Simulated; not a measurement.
# How the atoms sit in PN

PN, cubic, space group Fm3̄m (No. 225); a = 4.308 Å. The picture shows the structure after relaxing cell and atoms with PBEsol.

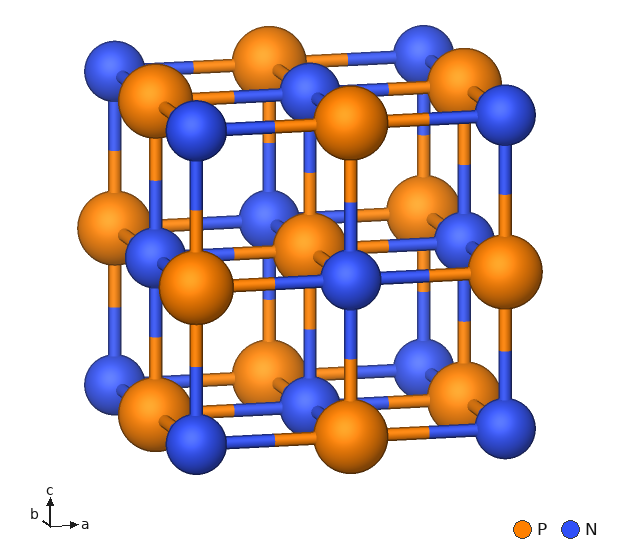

Each P has six N neighbours, 2.15 Å away, at the corners of a regular octahedron. Around each N lie six P, at the corners of a regular octahedron, 2.15 Å away. Taken together, the bonds run through the whole crystal in three dimensions.

The conventional cell holds 4 formula units in 79.9 Å³, which makes a density of 3.74 g/cm³. The structure was constructed for the calculation and doesn't come from an experiment.

Measured cost: 3.5 s on 4 threads of Arm Neoverse V1, shared host (cell relaxation, PBEsol, PN, 2 atoms, k-mesh 12×12×12, cutoff 420 eV).
